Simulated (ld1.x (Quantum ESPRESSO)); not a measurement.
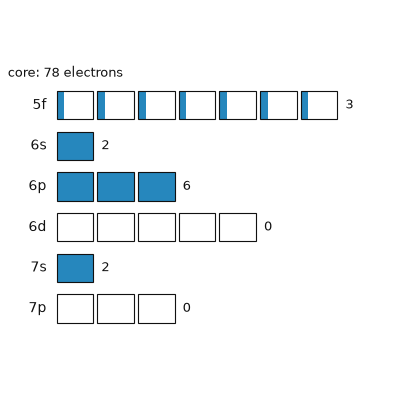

**Figure 1.** The valence shells of the reference configuration: a box for each of the 2l + 1 orbitals, shaded by the share of the shell that is filled, with the electron count at the right.

**Pseudopotential generation, with input and output: Pa**

- system: protactinium (Pa, Z = 91), core [Xe] 4f14 5d10, reference valence 5f3 6s2 6p6 6d0 7s2 7p0, valence charge 13.
- method: PAW potential, revPBE, scalar-relativistic, made with ld1.x (Quantum ESPRESSO) 7.5

**Input file**
```
 &input
   title='Pa', zed=91., rel=1, dft='REVPBE', iswitch=3,
   config='[Rn] 5f3 6d0 7s2 7p0',
   nld=4, rlderiv=4.85, eminld=-5.0, emaxld=5.0, deld=0.02
 /
 &inputp
   pseudotype=3, lpaw=.true., tm=.true., lloc=-1, rcloc=1.30,
   nlcc=.true., rcore=1.80,
   which_augfun='BESSEL', rmatch_augfun=1.10,
   file_pseudopw='Pa.UPF', file_wfcaegen='ae.wfc', file_wfcncgen='nc.wfc', file_beta='beta', file_chi='chi', file_wfcusgen='us.wfc'
 /
8
6S  1  0   2.00   0.00  2.15  2.80  0.0
7S  2  0   2.00   0.00  2.15  2.80  0.0
6P  2  1   6.00   0.00  2.80  3.50  0.0
7P  3  1   0.00   0.00  2.80  3.50  0.0
6D  3  2   0.00   0.00  3.95  4.45  0.0
6D  3  2   0.00   2.60  3.95  4.45  0.0
5F  4  3   3.00   0.00  1.30  1.50  0.0
5F  4  3   0.00   2.45  1.30  1.50  0.0
 &test
   configts(1)='5f3 6s2 6p6 6d0 7s2 7p0'
 /
```

**Input of the test run**
```
 &input
   title='Pa', zed=91., rel=1, dft='REVPBE', iswitch=2,
   config='[Rn] 5f3 6d0 7s2 7p0'
 /
 &test
   file_pseudo='Pa.UPF', nconf=8,
   configts(1)='5f3 6s2 6p6 6d0 7s2 7p0',
   configts(2)='5f2 6s2 6p6 6d1 7s2 7p0',
   configts(3)='5f2 6s2 6p6 6d1 7s1 7p0',
   configts(4)='5f2 6s2 6p6 6d1 7s0 7p0',
   configts(5)='5f1 6s2 6p6 6d2 7s2 7p0',
   configts(6)='5f2 6s2 6p6 6d1.5 7s1.5 7p0',
   configts(7)='5f1 6s2 6p6 6d1 7s2 7p0',
   configts(8)='5f2 6s2 6p6 6d0 7s2 7p1'
 /
```

Hardware: 1 CPU thread, shared host.

Launched with:
```bash
ld1.x < Pa.in > Pa.out
```

**Output**
```
     Program LD1 v.7.5
     --------------------------- All-electron run ----------------------------

     Pa
     scalar relativistic calculation

     atomic number is 91.00
     dft =REVPBE   lsd =0 sic =0 latt =0  beta=0.20 tr2=1.0E-14
     Exchange-correlation= REVPBE
                           (   1   4   4   4   0   0   0)
     mesh =1291 r(mesh) = 100.90107 a.u. xmin = -7.00 dx = 0.01250
     1 Ry =  13.60569312 eV, c = 137.03599908

     n l     nl                  e(Ry)          e(Ha)          e(eV)
     1 0     1S 1( 2.00)     -8309.3163     -4154.6581   -113054.0074
     2 0     2S 1( 2.00)     -1546.9119      -773.4559    -21046.8085
     2 1     2P 1( 6.00)     -1288.9483      -644.4741    -17537.0350
     3 0     3S 1( 2.00)      -388.8480      -194.4240     -5290.5470
     3 1     3P 1( 6.00)      -317.0736      -158.5368     -4314.0065
     4 0     4S 1( 2.00)       -98.1497       -49.0748     -1335.3945
     4 1     4P 1( 6.00)       -74.7078       -37.3539     -1016.4508
     3 2     3D 1(10.00)      -253.9922      -126.9961     -3455.7393
     5 0     5S 1( 2.00)       -21.3995       -10.6997      -291.1549
     5 1     5P 1( 6.00)       -14.2223        -7.1112      -193.5044
     4 2     4D 1(10.00)       -50.8266       -25.4133      -691.5318
     6 0     6S 1( 2.00)        -3.1948        -1.5974       -43.4677
     5 2     5D 1(10.00)        -6.6057        -3.3028       -89.8747
     4 3     4F 1(14.00)       -25.3815       -12.6908      -345.3330
     6 1     6P 1( 6.00)        -1.5240        -0.7620       -20.7357
     5 3     5F 1( 3.00)        -0.0158        -0.0079        -0.2155
     6 2     6D 1( 0.00)        -0.1267        -0.0633        -1.7236
     7 0     7S 1( 2.00)        -0.2784        -0.1392        -3.7875
     7 1     7P 1( 0.00)        -0.0795        -0.0397        -1.0816

     final scf error:  7.2E-15 reached in  29 iterations

     Etot =  -54412.800479 Ry,  -27206.400239 Ha, -740323.865275 eV

     Ekin =   63789.197079 Ry,   31894.598539 Ha,  867896.240016 eV
     Encl = -137588.746298 Ry,  -68794.373149 Ha,-1871990.259303 eV
     Eh   =   20313.488051 Ry,   10156.744025 Ha,  276379.084678 eV
     Exc  =    -926.739311 Ry,    -463.369655 Ha,  -12608.930667 eV

     normalization and overlap integrals

     s(1S/1S) =  1.000000  <r> =   0.0139  <r2> =    0.0003  r(max) =   0.0082
     s(2S/2S) =  1.000000  <r> =   0.0582  <r2> =    0.0040  r(max) =   0.0492
     s(2P/2P) =  1.000000  <r> =   0.0541  <r2> =    0.0036  r(max) =   0.0419
     s(3S/3S) =  1.000000  <r> =   0.1502  <r2> =    0.0258  r(max) =   0.1390
     s(3P/3P) =  1.000000  <r> =   0.1543  <r2> =    0.0276  r(max) =   0.1407
     s(4S/4S) =  1.000000  <r> =   0.3258  <r2> =    0.1197  r(max) =   0.3093
     s(4P/4P) =  1.000000  <r> =   0.3506  <r2> =    0.1395  r(max) =   0.3293
     s(3D/3D) =  1.000000  <r> =   0.1403  <r2> =    0.0230  r(max) =   0.1152
     s(5S/5S) =  1.000000  <r> =   0.6821  <r2> =    0.5198  r(max) =   0.6467
     s(5P/5P) =  1.000000  <r> =   0.7686  <r2> =    0.6629  r(max) =   0.7147
     s(4D/4D) =  1.000000  <r> =   0.3642  <r2> =    0.1526  r(max) =   0.3334
     s(6S/6S) =  1.000000  <r> =   1.5223  <r2> =    2.5897  r(max) =   1.3863
     s(5D/5D) =  1.000000  <r> =   0.9090  <r2> =    0.9390  r(max) =   0.8201
     s(4F/4F) =  1.000000  <r> =   0.3622  <r2> =    0.1539  r(max) =   0.2906
     s(6P/6P) =  1.000000  <r> =   1.8930  <r2> =    4.0407  r(max) =   1.6722
     s(5F/5F) =  1.000003  <r> =   1.8748  <r2> =    5.2162  r(max) =   1.1350
     s(6D/6D) =  1.000000  <r> =   3.6669  <r2> =   16.4543  r(max) =   2.5900
     s(7S/7S) =  1.000000  <r> =   4.3014  <r2> =   20.9629  r(max) =   3.6753
     s(7P/7P) =  1.000000  <r> =   6.6046  <r2> =   50.4418  r(max) =   5.2155

     ------------------------ End of All-electron run ------------------------

     --------------------- Generating PAW atomic setup --------------------

      Generating local potential from pseudized AE potential:
      Matching radius rcloc =   1.3000

      Local pseudo, rcloc= 1.302 Estimated cut-off energy=    14.68 Ry

      Computing core charge for nlcc:

       r > 1.80 : true rho core
       r < 1.80 : rho core = a sin(br)/r    a=   1.10  b=   1.57

      Integrated core pseudo-charge :   1.45
      Wfc-us  6S rcutus= 2.827  Estimated cut-off energy=     7.26 Ry
      Wfc-us  7S rcutus= 2.827  Estimated cut-off energy=    14.70 Ry
      Wfc-us  6P rcutus= 3.540  Estimated cut-off energy=     7.06 Ry
      Wfc-us  7P rcutus= 3.540  Estimated cut-off energy=    13.20 Ry
      Wfc-us  6D rcutus= 4.433  Estimated cut-off energy=     5.89 Ry
      Wfc-us  6D rcutus= 4.433  Estimated cut-off energy=     8.86 Ry
      Wfc-us  5F rcutus= 1.513  Estimated cut-off energy=    67.76 Ry
      Wfc-us  5F rcutus= 1.513  Estimated cut-off energy=    83.31 Ry

     Required augmentation: BESSEL   radius:    1.100000
     Suggested rho cutoff for augmentation: 126.16 Ry

     Estimated PAW energy = -996.573706 Ryd

     The PAW screened D coefficients
    10.61804    10.21566     0.00000     0.00000     0.00000     0.00000
     0.00000     0.00000
    10.21566     8.70475     0.00000     0.00000     0.00000     0.00000
     0.00000     0.00000
     0.00000     0.00000     0.14667     1.77773     0.00000     0.00000
     0.00000     0.00000
     0.00000     0.00000     1.77773     2.24829     0.00000     0.00000
     0.00000     0.00000
     0.00000     0.00000     0.00000     0.00000     0.00813     0.06257
     0.00000     0.00000
     0.00000     0.00000     0.00000     0.00000     0.06257     0.36150
     0.00000     0.00000
     0.00000     0.00000     0.00000     0.00000     0.00000     0.00000
    -0.36948    -0.22907
     0.00000     0.00000     0.00000     0.00000     0.00000     0.00000
    -0.22907    -0.09177

     The PAW descreened D coefficients (US)
     4.09859    -5.64840     0.00000     0.00000     0.00000     0.00000
     0.00000     0.00000
    -5.64840    -5.60391     0.00000     0.00000     0.00000     0.00000
     0.00000     0.00000
     0.00000     0.00000    16.33101    -6.70054     0.00000     0.00000
     0.00000     0.00000
     0.00000     0.00000    -6.70054   -10.04567     0.00000     0.00000
     0.00000     0.00000
     0.00000     0.00000     0.00000     0.00000     8.12199     6.85983
     0.00000     0.00000
     0.00000     0.00000     0.00000     0.00000     6.85983     2.48091
     0.00000     0.00000
     0.00000     0.00000     0.00000     0.00000     0.00000     0.00000
     4.04201     3.69033
     0.00000     0.00000     0.00000     0.00000     0.00000     0.00000
     3.69033     3.52095

     ------------------- End of pseudopotential generation -------------------

     --------------------------- All-electron run ----------------------------

     Pa
     scalar relativistic calculation

     atomic number is 91.00
     dft = SLA  PW   REVX PBC   lsd =0 sic =0 latt =0  beta=0.20 tr2=1.0E-14
     Exchange-correlation=  SLA  PW   REVX PBC
                           (   1   4   4   4   0   0   0)
     mesh =1291 r(mesh) = 100.90107 a.u. xmin = -7.00 dx = 0.01250
     1 Ry =  13.60569312 eV, c = 137.03599908

     n l     nl                  e(Ry)          e(Ha)          e(eV)
     1 0     1S 1( 2.00)     -8309.3163     -4154.6581   -113054.0074
     2 0     2S 1( 2.00)     -1546.9119      -773.4559    -21046.8085
     2 1     2P 1( 6.00)     -1288.9483      -644.4741    -17537.0350
     3 0     3S 1( 2.00)      -388.8480      -194.4240     -5290.5470
     3 1     3P 1( 6.00)      -317.0736      -158.5368     -4314.0065
     4 0     4S 1( 2.00)       -98.1497       -49.0748     -1335.3945
     4 1     4P 1( 6.00)       -74.7078       -37.3539     -1016.4508
     3 2     3D 1(10.00)      -253.9922      -126.9961     -3455.7393
     5 0     5S 1( 2.00)       -21.3995       -10.6997      -291.1549
     5 1     5P 1( 6.00)       -14.2223        -7.1112      -193.5044
     4 2     4D 1(10.00)       -50.8266       -25.4133      -691.5318
     6 0     6S 1( 2.00)        -3.1948        -1.5974       -43.4677
     5 2     5D 1(10.00)        -6.6057        -3.3028       -89.8747
     4 3     4F 1(14.00)       -25.3815       -12.6908      -345.3330
     6 1     6P 1( 6.00)        -1.5240        -0.7620       -20.7357
     5 3     5F 1( 3.00)        -0.0158        -0.0079        -0.2155
     6 2     6D 1( 0.00)        -0.1267        -0.0633        -1.7236
     7 0     7S 1( 2.00)        -0.2784        -0.1392        -3.7875
     7 1     7P 1( 0.00)        -0.0795        -0.0397        -1.0816

     final scf error:  7.2E-15 reached in  29 iterations

     Etot =  -54412.800479 Ry,  -27206.400239 Ha, -740323.865275 eV

     Ekin =   63789.197079 Ry,   31894.598539 Ha,  867896.240016 eV
     Encl = -137588.746298 Ry,  -68794.373149 Ha,-1871990.259303 eV
     Eh   =   20313.488051 Ry,   10156.744025 Ha,  276379.084678 eV
     Exc  =    -926.739311 Ry,    -463.369655 Ha,  -12608.930667 eV

     normalization and overlap integrals

     s(1S/1S) =  1.000000  <r> =   0.0139  <r2> =    0.0003  r(max) =   0.0082
     s(2S/2S) =  1.000000  <r> =   0.0582  <r2> =    0.0040  r(max) =   0.0492
     s(2P/2P) =  1.000000  <r> =   0.0541  <r2> =    0.0036  r(max) =   0.0419
     s(3S/3S) =  1.000000  <r> =   0.1502  <r2> =    0.0258  r(max) =   0.1390
     s(3P/3P) =  1.000000  <r> =   0.1543  <r2> =    0.0276  r(max) =   0.1407
     s(4S/4S) =  1.000000  <r> =   0.3258  <r2> =    0.1197  r(max) =   0.3093
     s(4P/4P) =  1.000000  <r> =   0.3506  <r2> =    0.1395  r(max) =   0.3293
     s(3D/3D) =  1.000000  <r> =   0.1403  <r2> =    0.0230  r(max) =   0.1152
     s(5S/5S) =  1.000000  <r> =   0.6821  <r2> =    0.5198  r(max) =   0.6467
     s(5P/5P) =  1.000000  <r> =   0.7686  <r2> =    0.6629  r(max) =   0.7147
     s(4D/4D) =  1.000000  <r> =   0.3642  <r2> =    0.1526  r(max) =   0.3334
     s(6S/6S) =  1.000000  <r> =   1.5223  <r2> =    2.5897  r(max) =   1.3863
     s(5D/5D) =  1.000000  <r> =   0.9090  <r2> =    0.9390  r(max) =   0.8201
     s(4F/4F) =  1.000000  <r> =   0.3622  <r2> =    0.1539  r(max) =   0.2906
     s(6P/6P) =  1.000000  <r> =   1.8930  <r2> =    4.0407  r(max) =   1.6722
     s(5F/5F) =  1.000003  <r> =   1.8748  <r2> =    5.2162  r(max) =   1.1350
     s(6D/6D) =  1.000000  <r> =   3.6669  <r2> =   16.4543  r(max) =   2.5900
     s(7S/7S) =  1.000000  <r> =   4.3014  <r2> =   20.9629  r(max) =   3.6753
     s(7P/7P) =  1.000000  <r> =   6.6046  <r2> =   50.4418  r(max) =   5.2155

     ------------------------ End of All-electron run ------------------------

     Computing logarithmic derivative in   4.86910
     Computing logarithmic derivative in   4.86910
     Computing the partial wave expansion
     R is outside the sphere for l=    0 j= 0.00
     R is outside the sphere for l=    0 j= 0.00
     R is outside the sphere for l=    1 j= 0.00
     R is outside the sphere for l=    1 j= 0.00
     R is outside the sphere for l=    2 j= 0.00
     R is outside the sphere for l=    2 j= 0.00
     R is outside the sphere for l=    3 j= 0.00
     R is outside the sphere for l=    3 j= 0.00

     ---------------------- Testing the pseudopotential ----------------------

     Pa
     scalar relativistic calculation

     atomic number is 91.00   valence charge is 13.00
     dft = SLA  PW   REVX PBC   lsd =0 sic =0 latt =0  beta=0.20 tr2=1.0E-14
     mesh =1291 r(mesh) = 100.90107 xmin = -7.00 dx = 0.01250

     n l     nl             e AE (Ry)        e PS (Ry)    De AE-PS (Ry)
     4 3     5F   1( 3.00)       -0.01584       -0.01607        0.00023
     1 0     6S   1( 2.00)       -3.19482       -3.19508        0.00026
     2 1     6P   1( 6.00)       -1.52404       -1.52427        0.00023
     3 2     6D   1( 0.00)       -0.12668       -0.12684        0.00016
     2 0     7S   1( 2.00)       -0.27838       -0.27854        0.00016
     3 1     7P   1( 0.00)       -0.07950       -0.07964        0.00014

     eps = 7.6E-15  iter = 26

     Etot =  -54412.800479 Ry,  -27206.400239 Ha, -740323.865275 eV
     Etotps =  -996.573674 Ry,    -498.286837 Ha,  -13559.075576 eV

     Ekin =     180.340740 Ry,      90.170370 Ha,    2453.660768 eV
     Encl =    -323.224780 Ry,    -161.612390 Ha,   -4397.697163 eV
     Ehrt =      73.049436 Ry,      36.524718 Ha,     993.888214 eV
     Ecxc =    -926.739070 Ry,    -463.369535 Ha,  -12608.927395 eV
     (Ecc =      -1.030020 Ry,      -0.515010 Ha,     -14.014134 eV)

     ---------------------- End of pseudopotential test ----------------------
```

**Output of the test run (extracts)**
```
     ---------------------- Testing the pseudopotential ----------------------

     Pa
     scalar relativistic calculation

     atomic number is 91.00   valence charge is 13.00
     dft =SLA  PW   REVX PBC   lsd =0 sic =0 latt =0  beta=0.20 tr2=1.0E-14
     mesh =1291 r(mesh) = 100.90107 xmin = -7.00 dx = 0.01250

     n l     nl             e AE (Ry)        e PS (Ry)    De AE-PS (Ry)
     4 3     5F   1( 3.00)       -0.01584       -0.01607        0.00023
     1 0     6S   1( 2.00)       -3.19482       -3.19508        0.00026
     2 1     6P   1( 6.00)       -1.52404       -1.52427        0.00023
     3 2     6D   1( 0.00)       -0.12668       -0.12684        0.00016
     2 0     7S   1( 2.00)       -0.27838       -0.27854        0.00016
     3 1     7P   1( 0.00)       -0.07950       -0.07964        0.00014

     eps = 7.6E-15  iter = 26

     Etot =  -54412.800479 Ry,  -27206.400239 Ha, -740323.865275 eV
     Etotps =  -996.573674 Ry,    -498.286837 Ha,  -13559.075576 eV

     Ekin =     180.340740 Ry,      90.170370 Ha,    2453.660768 eV
     Encl =    -323.224780 Ry,    -161.612390 Ha,   -4397.697163 eV
     Ehrt =      73.049436 Ry,      36.524718 Ha,     993.888214 eV
     Ecxc =    -926.739070 Ry,    -463.369535 Ha,  -12608.927395 eV
     (Ecc =      -1.030020 Ry,      -0.515010 Ha,     -14.014134 eV)

     ---------------------- End of pseudopotential test ----------------------
```

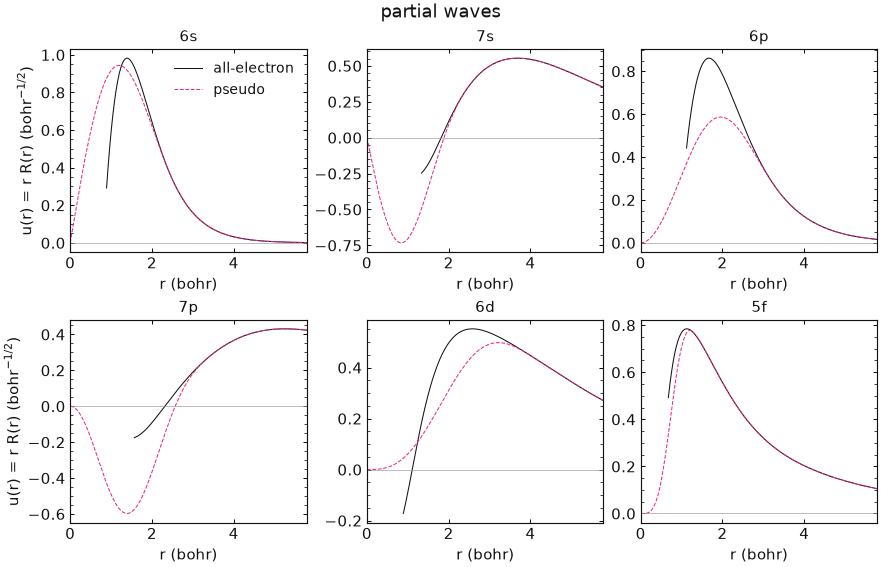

**Figure 2.** Partial waves u(r) = r R(r), all-electron (solid) and pseudo (dashed). The innermost oscillations of some all-electron curves aren't drawn. Reference configuration 5f3 6s2 6p6 6d0 7s2 7p0.

- Matching radii: 6s at 2.80 bohr; 7s at 2.80 bohr; 6p at 3.50 bohr; 7p at 3.50 bohr; 6d at 4.45 bohr; 5f at 1.50 bohr. The curves merge smoothly, so the plot gives these only roughly.
- Nodes of the pseudo-waves: 6s has no node; 7s has a node at about 1.9 bohr; 6p has no node; 7p has a node at about 2.6 bohr; 6d has no node; 5f has no node. A node in 7s and 7p is allowed, since a lower shell of the same l is also in the valence. The potential isn't sound: its overlap operator has a negative eigenvalue, -0.93. The s and p channels couldn't be tested for ghost states or cutoffs, since the overlap operator isn't positive definite there.

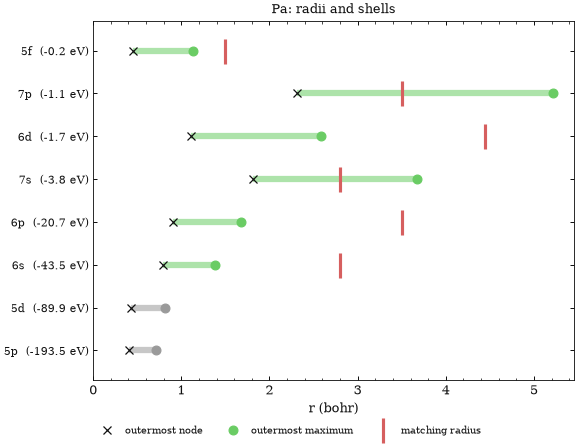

**Figure 3.** Outer shells of the all-electron reference atom: each bar runs from the outermost node (or the nucleus) to the outermost maximum of u(r); the tick is the radius chosen for the pseudo-wave. Shells without a tick have no pseudo-wave of their own. Levels, nodes and maxima are from ld1.x, scalar-relativistic.

- Radii against the shells: 6s: 2.80 bohr, outside the maximum; 6p: 3.50 bohr, outside the maximum; 7s: 2.80 bohr, between node and maximum; 6d: 4.45 bohr, outside the maximum; 7p: 3.50 bohr, between node and maximum; 5f: 1.50 bohr, outside the maximum.

**Summary**

- outcome: generated, but the overlap operator is not positive, so unusable
- configuration tests: test run stopped at test 1 of 7 (negative rho)
- lowest eigenvalue of the overlap operator S in a Bessel basis (separate test): -0.93 (p channel); it is negative, so in a basis up to 400 Ry S is not positive definite
- range over which the phases arctan(r u′/u) at the test radius agree within 0.05 rad (a looser test near the poles than one of phase shifts): s: up to about 0.9 Ry; p: up to about 0.4 Ry; d: up to about 0.2 Ry; f: over the whole range computed
- wall time: 1.6 s

**Notes**

The s and p channels couldn't be tested for ghost states or cutoffs, since the overlap operator isn't positive definite there.
